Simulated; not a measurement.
# W2C3: one candidate structure, part 2 of 3

Where does W2C3 go from the start given, tetradymite type (R-3m, No. 166)?

DFT PBE, scalar-relativistic, plane waves, PAW. The steps go on from the part before.

### 3 Rough relaxation on the coarse mesh

input.yaml reads:

```yaml
crystal:
  lattice:
    - [1.5120830787, 0.8730015725, 7.0092720823]
    - [-1.5120830787, 0.8730015725, 7.0092720823]
    - [0.0, -1.746003145, 7.0092720823]
  atoms:
    - { symbol: W, position: [0.4, 0.4, 0.4] }
    - { symbol: W, position: [0.6, 0.6, 0.6] }
    - { symbol: C, position: [0.0, 0.0, 0.0] }
    - { symbol: C, position: [0.2095, 0.2095, 0.2095] }
    - { symbol: C, position: [0.7905, 0.7905, 0.7905] }
basis:
  ecutwfc: 420
kpoints:
  mp_grid: { grid: [6, 6, 6] }
hamiltonian:
  xc: pbe
scf:
  occupations: { method: gaussian, width: 0.1 }
  lower_state_search: "off"
output:
  forces: true
  stress: true
  eigenvalues: true
relax:
  adjacent_minimum: "off"
  f_tol: 0.04
  max_steps: 70
  cell: { stress_tol: 0.4 }
```

Launch:

```bash
dft run input.yaml --threads 1 --pin off --max-ram 2560MiB --backend cpu --events-out ev --progress --plain --runs-dir out
```

The log of the run:

```text
Warning: RAYON_NUM_THREADS=1 ignored (pool sized by the plan → 1); use --threads N
basis.fft_grid_basis auto: the FFT boxes are laid along the combinations [[1, 0, -1], [0, 1, -1], [0, 0, 1]] of the cell's own vectors, 3.024, 3.024 and 7.223 Å long. The dense box has 24×24×50 points. Along the cell's own vectors, as sized, it would have 50×50×50, 4.34 times as many. Of the 12 symmetry operations that the crystal satisfies within crystal.symmetry.tolerance (time reversal apart; of a slab, those that keep its plane) the dense box along the cell's own vectors carries 12, and the one as laid loses 8 of those. basis.fft_grid_basis: typed keeps the cell's own vectors: state it where this run's energies or levels are differenced outside the engine with another run's, or held beside a run that keeps those vectors.
Engine: dft, x86_64-unknown-linux-gnu
Pseudopotentials: kind: paw
Pseudopotential: W, paw, valence charge 14, recommended cutoff 420 eV (normal), W.paw
Pseudopotential: C, paw, valence charge 4, recommended cutoff 420 eV (normal), C.paw
Functional definition: PBE
  parameter kappa = 0.804
  parameter beta = 0.06672455060314922
  exchange = pbe_x(kappa = kappa, mu = beta*pi^2/3)
  correlation = pbe_c(beta = beta)
Crystal: 5 atoms, lattice volume = 55.516 Å³
Basis set: ecut = 420 eV, 1061 PW (Γ), FFT grids on a1−a3, a2−a3, a3, exchange–correlation on 48×48×100 points (8 copies of the dense FFT grid, shifted against one another)
Bands: 25, of which v1, the nominal top of the filled ones, is band 20 counted from 1 (19 counted from 0)
Symmetry: 12 space group operations
Space group: R-3m (ITA 166), of the structure as read, at distance tolerance 3.8e-5 Å
k-points: 32 of 216
Non-local potential: W, projectors of the file, l = 0: 3, l = 1: 2, l = 2: 2, l = 3: 1
Non-local potential: C, projectors of the file, l = 0: 2, l = 1: 2, l = 2: 1
PAW form: soft (Blöchl's): semilocal exchange-correlation on the pseudo side does not see the compensation charge
PAW one-centre angular grid: W, 590 points (default); XC on 64 Gauss nodes
PAW one-centre angular grid: C, 110 points (default); XC on 64 Gauss nodes
Initial density: superposition of atomic densities (neutral atoms: chi_scale 0, normalization atom), corrected by the library's trained network
Initial wavefunctions: pseudopotential atomic-orbital guess
Functional: x = pbe(κ = 0.804, μ = 0.2195149727645171), c = pbe(β = 0.06672455060314922)
SCF iter   1: F=—  HF=-21517.020462 eV  |F-HF|=—  |Δ(HF+E_count)|=         —  Δρ=1.64e-2  dr2=5.90e-1  ethr=1.77e-3  ⟨swp⟩=5.8  Hψ=3585  notcnv=0
preconditioner: auto → Kerker (q_TF=auto, 2.583 Å⁻¹)  [metal: Δε(μ)=0.031 eV  Ē_g=7.330 eV  σ=0.100 eV  W_gap=0.17  n_scr=16 (ndim 8)  ℏωp=24.4 eV  f_vac=0.000  D(μ)=1.80/eV (n_scr^D=10)]
SCF iter   2: F=—  HF=-21516.980584 eV  |F-HF|=—  |Δ(HF+E_count)|=   3.99e-2  Δρ=7.34e-3  dr2=1.54e-1  ethr=1.48e-3  ⟨swp⟩=1.0  Hψ=1056  notcnv=0  defer=1
SCF iter   3: F=—  HF=-21516.966401 eV  |F-HF|=—  |Δ(HF+E_count)|=   1.42e-2  Δρ=1.70e-3  dr2=6.09e-3  ethr=3.84e-4  ⟨swp⟩=1.9  Hψ=853  notcnv=0  defer=1
SCF iter   4: F=—  HF=-21516.965260 eV  |F-HF|=—  |Δ(HF+E_count)|=   1.14e-3  Δρ=4.17e-4  dr2=1.37e-4  ethr=1.52e-5  ⟨swp⟩=2.0  Hψ=1027  notcnv=0  defer=1
SCF iter   5: F=—  HF=-21516.965280 eV  |F-HF|=—  |Δ(HF+E_count)|=   1.99e-5  Δρ=1.04e-4  dr2=7.56e-6  ethr=3.42e-7  ⟨swp⟩=2.0  Hψ=1129  notcnv=0  defer=2
SCF iter   6: F=—  HF=-21516.965273 eV  |F-HF|=—  |Δ(HF+E_count)|=   6.92e-6  Δρ=2.23e-5  dr2=3.10e-7  ethr=1.89e-8  ⟨swp⟩=2.1  Hψ=1190  notcnv=0  defer=13
SCF iter   7: F=-21516.965273 eV  HF=-21516.965273 eV  |F-HF|=5.75e-9  |Δ(HF+E_count)|=   2.09e-7  Δρ=6.11e-6  dr2=2.55e-8  ethr=2.50e-10  ⟨swp⟩=9.1  Hψ=3580  notcnv=0
SCF 1 converged in 7 iterations: F = -21516.965273 eV  dr2 = 2.55e-8
relax step   1: F+E_penalty+E_count = -21516.96527337 eV  Δ(F+E_penalty+E_count) = +0.000e0 eV  max|allowed force component| = 2.227e0 eV/Å  Δτ_max = 0.0000 Å  P = -7.210 GPa  Ω = 55.516 Å³  (7 SCF iters, dr2 threshold 1.00e-7 eV, accepted)
Crystal: 5 atoms, lattice volume = 56.917 Å³
Basis set: ecut = 420 eV, 1109 PW (Γ), FFT grids on a1−a3, a2−a3, a3, exchange–correlation on 48×48×100 points (8 copies of the dense FFT grid, shifted against one another)
Initial density: handed on by an earlier stage of this run
Initial wavefunctions: those handed on with the density
iter 1 solved again at ethr=9.52e-4 eV; its pass at ethr=3.10e-3 eV (dr2=3.81e-1 eV) is discarded
SCF iter   1: F=—  HF=-21517.550311 eV  |F-HF|=—  |Δ(HF+E_count)|=         —  Δρ=2.61e-2  dr2=3.82e-1  ethr=9.52e-4  ⟨swp⟩=1.0  Hψ=4770  notcnv=0
preconditioner: auto → none  [insulator: Δε(μ)=0.230 eV  Ē_g=7.493 eV  σ=0.100 eV  W_gap=0.85  n_scr=16 (ndim 8)  ℏωp=24.1 eV  f_vac=0.000  D(μ)=0.24/eV (n_scr^D=0)  ε∞_Penn≈11.4]
SCF iter   2: F=—  HF=-21517.475558 eV  |F-HF|=—  |Δ(HF+E_count)|=   7.48e-2  Δρ=9.28e-3  dr2=6.92e-2  ethr=9.52e-4  ⟨swp⟩=2.0  Hψ=1320  notcnv=0  defer=1
SCF iter   3: F=—  HF=-21517.471350 eV  |F-HF|=—  |Δ(HF+E_count)|=   4.21e-3  Δρ=5.48e-3  dr2=8.49e-3  ethr=1.73e-4  ⟨swp⟩=1.8  Hψ=1034  notcnv=0  defer=1
SCF iter   4: F=—  HF=-21517.471946 eV  |F-HF|=—  |Δ(HF+E_count)|=   5.97e-4  Δρ=2.23e-3  dr2=9.72e-4  ethr=2.12e-5  ⟨swp⟩=1.9  Hψ=1074  notcnv=0  defer=1
SCF iter   5: F=—  HF=-21517.472098 eV  |F-HF|=—  |Δ(HF+E_count)|=   1.52e-4  Δρ=4.43e-4  dr2=4.02e-5  ethr=2.43e-6  ⟨swp⟩=2.5  Hψ=1155  notcnv=0  defer=1
SCF iter   6: F=—  HF=-21517.472115 eV  |F-HF|=—  |Δ(HF+E_count)|=   1.71e-5  Δρ=4.65e-5  dr2=3.22e-7  ethr=1.25e-9  ⟨swp⟩=7.3  Hψ=4619  notcnv=0
SCF iter   7: F=-21517.472115 eV  HF=-21517.472115 eV  |F-HF|=2.67e-9  |Δ(HF+E_count)|=   2.27e-7  Δρ=4.34e-6  dr2=4.86e-9  ethr=8.06e-10  ⟨swp⟩=2.9  Hψ=2737  notcnv=0
SCF 2 converged in 7 iterations: F = -21517.472115 eV  dr2 = 4.86e-9
relax step   2: F+E_penalty+E_count = -21517.47211547 eV  Δ(F+E_penalty+E_count) = -5.068e-1 eV  max|allowed force component| = 1.738e0 eV/Å  Δτ_max = 0.1996 Å  P = +1.714 GPa  Ω = 56.917 Å³  energy of the carried Pulay correction = -2.853e-3 eV  (7 SCF iters, dr2 threshold 5.00e-7 eV, accepted)
Crystal: 5 atoms, lattice volume = 59.802 Å³
Basis set: ecut = 420 eV, 1165 PW (Γ), FFT grids on a1−a3, a2−a3, a3, exchange–correlation on 48×48×100 points (8 copies of the dense FFT grid, shifted against one another)
iter 1 solved again at ethr=7.26e-4 eV; its pass at ethr=3.10e-3 eV (dr2=2.90e-1 eV) is discarded
SCF iter   1: F=—  HF=-21517.785590 eV  |F-HF|=—  |Δ(HF+E_count)|=         —  Δρ=2.20e-2  dr2=2.91e-1  ethr=7.26e-4  ⟨swp⟩=1.1  Hψ=5147  notcnv=0
preconditioner: auto → none  [insulator: Δε(μ)=0.267 eV  Ē_g=7.478 eV  σ=0.100 eV  W_gap=0.92  n_scr=16 (ndim 8)  ℏωp=23.5 eV  f_vac=0.011  D(μ)=0.04/eV (n_scr^D=0)  ε∞_Penn≈10.9]
SCF iter   2: F=—  HF=-21517.797327 eV  |F-HF|=—  |Δ(HF+E_count)|=   1.17e-2  Δρ=1.89e-2  dr2=6.49e-1  ethr=7.26e-4  ⟨swp⟩=2.8  Hψ=1373  notcnv=0
SCF iter   3: F=—  HF=-21517.735049 eV  |F-HF|=—  |Δ(HF+E_count)|=   6.23e-2  Δρ=1.11e-2  dr2=1.61e-1  ethr=7.26e-4  ⟨swp⟩=2.5  Hψ=1379  notcnv=0  defer=15
SCF iter   4: F=—  HF=-21517.719667 eV  |F-HF|=—  |Δ(HF+E_count)|=   1.54e-2  Δρ=5.44e-3  dr2=1.67e-2  ethr=4.02e-4  ⟨swp⟩=1.7  Hψ=919  notcnv=0  defer=15
SCF iter   5: F=—  HF=-21517.719192 eV  |F-HF|=—  |Δ(HF+E_count)|=   4.75e-4  Δρ=1.35e-3  dr2=1.01e-3  ethr=4.16e-5  ⟨swp⟩=2.1  Hψ=952  notcnv=0  defer=15
SCF iter   6: F=—  HF=-21517.719211 eV  |F-HF|=—  |Δ(HF+E_count)|=   1.92e-5  Δρ=1.45e-4  dr2=6.24e-6  ethr=2.52e-6  ⟨swp⟩=2.0  Hψ=1043  notcnv=0  defer=15
SCF iter   7: F=—  HF=-21517.719225 eV  |F-HF|=—  |Δ(HF+E_count)|=   1.40e-5  Δρ=1.84e-5  dr2=4.31e-7  ethr=1.25e-9  ⟨swp⟩=8.8  Hψ=4728  notcnv=0
SCF iter   8: F=-21517.719225 eV  HF=-21517.719225 eV  |F-HF|=1.41e-8  |Δ(HF+E_count)|=   4.38e-9  Δρ=3.60e-6  dr2=2.04e-8  ethr=1.08e-9  ⟨swp⟩=3.0  Hψ=2925  notcnv=0
SCF 3 converged in 8 iterations: F = -21517.719225 eV  dr2 = 2.04e-8
relax step   3: F+E_penalty+E_count = -21517.71922469 eV  Δ(F+E_penalty+E_count) = -2.471e-1 eV  max|allowed force component| = 1.177e0 eV/Å  Δτ_max = 0.1560 Å  P = +3.322 GPa  Ω = 59.802 Å³  energy of the carried Pulay correction = -8.505e-3 eV  (8 SCF iters, dr2 threshold 5.00e-7 eV, accepted)
[... from here on, the SCF cycles and remarks between the steps are left out ...]
relax step   4: F+E_penalty+E_count = -21517.81151652 eV  Δ(F+E_penalty+E_count) = -9.229e-2 eV  max|allowed force component| = 1.268e-1 eV/Å  Δτ_max = 0.0855 Å  P = +1.423 GPa  Ω = 62.594 Å³  energy of the carried Pulay correction = -1.371e-2 eV  (7 SCF iters, dr2 threshold 5.00e-7 eV, accepted)
relax step   5: F+E_penalty+E_count = -21517.81296848 eV  Δ(F+E_penalty+E_count) = -1.452e-3 eV  max|allowed force component| = 1.460e-1 eV/Å  Δτ_max = 0.0145 Å  P = -0.878 GPa  Ω = 63.613 Å³  energy of the carried Pulay correction = -1.556e-2 eV  (7 SCF iters, dr2 threshold 5.00e-7 eV, accepted)
relax step   6: F+E_penalty+E_count = -21517.81430564 eV  Δ(F+E_penalty+E_count) = -1.337e-3 eV  max|allowed force component| = 2.841e-2 eV/Å  Δτ_max = 0.0115 Å  P = -0.151 GPa  Ω = 63.725 Å³  energy of the carried Pulay correction = -1.575e-2 eV  (5 SCF iters, dr2 threshold 5.00e-7 eV, accepted)
relax step   7: F+E_penalty+E_count = -21517.84610999 eV  Δ(F+E_penalty+E_count) = -3.180e-2 eV  max|allowed force component| = 2.926e-2 eV/Å  Δτ_max = 0.0000 Å  P = +0.382 GPa  Ω = 63.725 Å³  stress off target by 7.15e-1 GPa  SCF on the basis re-selected at this cell (its energy is not comparable with the rows above)  (6 SCF iters)
relax step   8: F+E_penalty+E_count = -21517.84743118 eV  Δ(F+E_penalty+E_count) = -1.321e-3 eV  max|allowed force component| = 4.582e-2 eV/Å  Δτ_max = 0.0493 Å  P = +1.809 GPa  Ω = 64.937 Å³  energy of the carried Pulay correction = -2.034e-3 eV  (7 SCF iters, dr2 threshold 5.00e-7 eV, accepted)
relax step   9: F+E_penalty+E_count = -21517.85091213 eV  Δ(F+E_penalty+E_count) = -3.481e-3 eV  max|allowed force component| = 2.434e-2 eV/Å  Δτ_max = 0.0365 Å  P = +0.440 GPa  Ω = 66.299 Å³  energy of the carried Pulay correction = -4.818e-3 eV  (7 SCF iters, dr2 threshold 5.00e-7 eV, accepted)
relax step  10: F+E_penalty+E_count = -21517.85023454 eV  Δ(F+E_penalty+E_count) = +6.776e-4 eV  max|allowed force component| = 2.023e-2 eV/Å  Δτ_max = 0.0147 Å  P = -0.036 GPa  Ω = 66.923 Å³  energy of the carried Pulay correction = -6.142e-3 eV  (7 SCF iters, dr2 threshold 5.00e-7 eV, accepted)
Basis set: ecut = 420 eV, 1305 PW (Γ), FFT grids on a1−a3, a2−a3, a3, exchange–correlation on 48×48×120 points (8 copies of the dense FFT grid, shifted against one another)
iter 1 solved again at ethr=2.11e-7 eV; its pass at ethr=3.10e-3 eV (dr2=8.43e-5 eV) is discarded
SCF iter   1: F=—  HF=-21517.857425 eV  |F-HF|=—  |Δ(HF+E_count)|=         —  Δρ=3.31e-4  dr2=1.21e-5  ethr=2.11e-7  ⟨swp⟩=4.1  Hψ=6381  notcnv=0
preconditioner: auto → Resta (q_TF=auto, 2.504 Å⁻¹)  ε∞=10.1  [insulator: Δε(μ)=0.537 eV  Ē_g=7.383 eV  σ=0.100 eV  W_gap=1.00  n_scr=18 (ndim 8)  ℏωp=22.2 eV  f_vac=0.124  D(μ)=0.00/eV (n_scr^D=0)  ε∞_Penn≈10.1]
SCF iter   2: F=—  HF=-21517.857715 eV  |F-HF|=—  |Δ(HF+E_count)|=   2.89e-4  Δρ=1.71e-4  dr2=2.39e-6  ethr=3.02e-8  ⟨swp⟩=2.0  Hψ=1174  notcnv=0
SCF iter   3: F=—  HF=-21517.857806 eV  |F-HF|=—  |Δ(HF+E_count)|=   9.16e-5  Δρ=7.11e-5  dr2=4.58e-7  ethr=5.98e-9  ⟨swp⟩=2.2  Hψ=1075  notcnv=0
SCF iter   4: F=—  HF=-21517.857822 eV  |F-HF|=—  |Δ(HF+E_count)|=   1.56e-5  Δρ=5.76e-6  dr2=2.50e-8  ethr=1.15e-9  ⟨swp⟩=2.0  Hψ=1176  notcnv=0
SCF iter   5: F=—  HF=-21517.857822 eV  |F-HF|=—  |Δ(HF+E_count)|=   4.40e-9  Δρ=1.97e-6  dr2=6.24e-9  ethr=8.00e-12  ⟨swp⟩=7.1  Hψ=3831  notcnv=0
SCF iter   6: F=-21517.857822 eV  HF=-21517.857822 eV  |F-HF|=8.37e-11  |Δ(HF+E_count)|=   3.89e-9  Δρ=7.24e-7  dr2=1.59e-9  ethr=8.00e-12  ⟨swp⟩=4.2  Hψ=2529  notcnv=0
SCF 11 converged in 6 iterations: F = -21517.857822 eV  dr2 = 1.59e-9
relax step  11: F+E_penalty+E_count = -21517.85782173 eV  Δ(F+E_penalty+E_count) = -7.587e-3 eV  max|allowed force component| = 2.062e-2 eV/Å  Δτ_max = 0.0000 Å  P = +0.003 GPa  Ω = 66.923 Å³  stress off target by 8.08e-2 GPa  SCF on the basis re-selected at this cell (its energy is not comparable with the rows above)  (6 SCF iters)
basis re-selected at this cell: Δ(F+E_penalty+E_count) = -7.587e-3 eV, ΔP = +0.039 GPa vs the last step (what re-selecting the basis moved, of the pressure what is left beyond the Pulay correction that the steps carried, after the strain that the cell walked since its last selection, with what the two solves' SCF thresholds leave and, on support functions, any second-order correction that the steps lacked; it is no measure of the basis error at this ecutwfc). The dense FFT grid was sized anew with the basis: this SCF ran on 24×24×60 points, the steps before it on 24×24×54, so part of this shift can come from that change (see relax.cell in the input reference). This SCF's stress stands 8.08e-2 GPa from its target on what of the cell is left free (relax.cell.stress_tol is 4.00e-1 GPa) and its largest allowed force component is 2.06e-2 eV/Å (relax.f_tol is 4.00e-2 eV/Å): within both
SCF converged after 6 iterations
Free energy (F): -21517.857822 eV
Harris-Foulkes:  -21517.857822 eV  (|F-HF|=8.37e-11)
Internal energy: -21517.857817 eV  (E = F + TS)
E sigma→0 (E₀):  -21517.857819 eV
Entropy (-TS):   -0.000005 eV (-0.001 meV/atom)
Fermi energy:    12.421452 eV
--- Per-component energies (eV) ---
  E_band       = -398.412535
  E_kinetic    = 1158.171399
  E_local      = -3715.241795  (includes V_loc(G=0)·N_el)
  E_nonlocal   = 80.501854
  E_hartree    = 1498.729435
  E_xc         = -675.568547
  E_vxc        = -652.722164  (∫ρ·V_xc dr)
  E_paw        = -17419.967236  (= ΣΔE_a)
  E_vpaw       = -266.583188  (= ΣTr[D̂ρ^β])
  E_aug_tail   = -0.000094  (compensation charges beyond the density's cutoff)
  E_ewald      = -2444.482832
  E_smearing   = -0.000005  (= −TS)
  E_closure    = 0.000000  (closes the sum)
  Σ components = -21517.857822   (vs F -21517.857822, Δ=0.00e0)
--- Forces (eV/Å), atoms counted from 1 ---
  atom   1  W     -0.00000000     0.00000000    -0.02061851
  atom   2  W      0.00000000    -0.00000000     0.02061851
  atom   3  C     -0.00000000    -0.00000000     0.00000000
  atom   4  C      0.00000000    -0.00000000     0.00308156
  atom   5  C     -0.00000000     0.00000000    -0.00308156
  max |Σ_I F_I| component: 4.34e-19 eV/Å
--- Stress (GPa, compression-positive) ---
       -0.036312       0.000000       0.000000
        0.000000      -0.036312      -0.000000
        0.000000      -0.000000       0.080752
  P = ⅓ Tr σ = 0.0027 GPa (0.027 kbar)
--- Band table (eV; the first three rows and the last of 32) ---
  k-point 0: bands = ["-62.2358", "-62.2278", "-26.5456", "-26.3714", "-26.3426", "-26.3426", "-26.3288", "-26.3288", "-1.7380", "0.3989", "2.7737", "7.1133", "7.3182", "7.3182", "8.0725", "8.5295", "8.5295", "11.9771", "12.1055", "12.1055", "12.6920", "12.6920", "13.6874", "13.6874", "14.4023"]
  k-point 1: bands = ["-62.2285", "-62.2215", "-26.5204", "-26.4741", "-26.4485", "-26.3749", "-26.3558", "-26.3540", "-1.1093", "0.9561", "2.3977", "6.5867", "7.3069", "7.7150", "8.1647", "8.6386", "8.9693", "10.2464", "10.7906", "12.1495", "13.2286", "13.3087", "14.0605", "14.6476", "15.4480"]
  k-point 2: bands = ["-62.2137", "-62.2091", "-26.7185", "-26.6935", "-26.4472", "-26.4366", "-26.4064", "-26.3455", "0.1608", "1.6675", "2.3037", "6.2007", "6.5750", "7.5762", "8.0144", "9.5662", "9.6205", "10.0923", "10.9854", "11.0183", "13.6098", "13.6495", "14.1342", "15.4265", "15.7187"]
  k-point 31: bands = ["-62.2358", "-62.2278", "-26.5455", "-26.3715", "-26.3426", "-26.3426", "-26.3288", "-26.3288", "-1.7228", "0.3366", "2.8870", "6.6744", "7.3167", "7.3167", "8.5331", "8.5331", "8.6159", "11.6810", "12.1014", "12.1014", "12.6863", "12.6863", "13.6913", "13.6913", "15.0073"]
--- Relaxed structure (9 steps of the walk, 9 accepted, 2 SCFs on fresh bases) ---
  F+E_penalty+E_count = -21517.85782173 eV   max|allowed force component| = 2.062e-2 eV/Å   (the final SCF, on the basis selected at the relaxed cell)
  cell:  # Å, volume = 66.9229 Å³
    - [1.5426525411839098, 0.8906508599185906, 8.117982332881992]
    - [-1.5426525411839098, 0.8906508599185906, 8.117982332881992]
    - [4.6274658765006874e-17, -1.7813017198371812, 8.117982332881992]
  atoms:
    - { symbol: W, position: [0.3901369038020609, 0.3901369038020609, 0.3901369038020609] }
    - { symbol: W, position: [0.6098630961979391, 0.6098630961979391, 0.6098630961979391] }
    - { symbol: C, position: [3.299864247639206e-20, 3.2998642476391775e-20, 3.29986424763918e-20] }
    - { symbol: C, position: [0.236478933777631, 0.23647893377763093, 0.23647893377763096] }
    - { symbol: C, position: [0.7635210662223693, 0.7635210662223693, 0.7635210662223693] }
```

It took 2 min on 1 thread of an x86-64 CPU, shared host; peak memory 0.39 GiB.

The steps of the relaxation:

| step | energy from step 1 (eV/cell) | largest force component (eV/Å) | pressure (GPa) | volume (Å³) |
| --- | --- | --- | --- | --- |
| 1 | 0.0000 | 2.2269 | -7.21 | 55.52 |
| 2 | -0.5068 | 1.7381 | 1.71 | 56.92 |
| 3 | -0.7540 | 1.1775 | 3.32 | 59.80 |
| 4 | -0.8462 | 0.1268 | 1.42 | 62.59 |
| 5 | -0.8477 | 0.1460 | -0.88 | 63.61 |
| 6 | -0.8490 | 0.0284 | -0.15 | 63.72 |
| 7 | -0.8808 | 0.0293 | 0.38 | 63.72 |
| 8 | -0.8822 | 0.0458 | 1.81 | 64.94 |
| 9 | -0.8856 | 0.0243 | 0.44 | 66.30 |
| 10 | -0.8850 | 0.0202 | -0.04 | 66.92 |
| 11 | -0.8925 | 0.0206 | 0.00 | 66.92 |

Step 1 is the start. Steps 7, 11 each repeat the geometry before them on a plane-wave basis chosen anew, so the energy can jump there without any move.

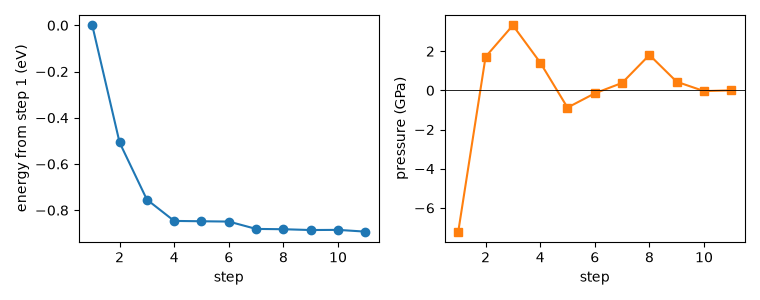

Energy and pressure along the relaxation.

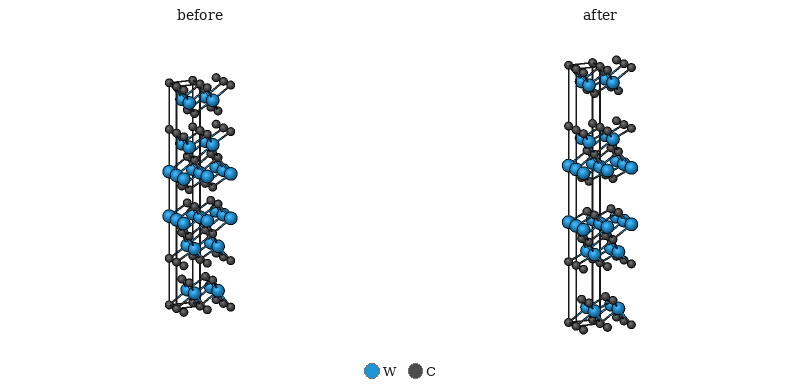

Before and after, at one scale.

Lengths and angles in the start's conventional setting:

|  | before | after | change |
| --- | --- | --- | --- |
| a (Å) | 3.024 | 3.085 | +2.0 % |
| b (Å) | 3.024 | 3.085 | +2.0 % |
| c (Å) | 21.028 | 24.354 | +15.8 % |
| volume (Å³/atom) | 11.10 | 13.38 | +20.5 % |
| shortest distance (Å) | 2.120 | 2.031 | -4.2 % |
| space group (0.01 Å) | R-3m | R-3m | same |

The end holds layers, chains or molecules that no bond joins, and this functional has no dispersion term, so the space between them comes out too large.

The run keeps the 12 symmetry operations of the start, so it could not have lowered the symmetry.

(Continued in part 3 of 3.)
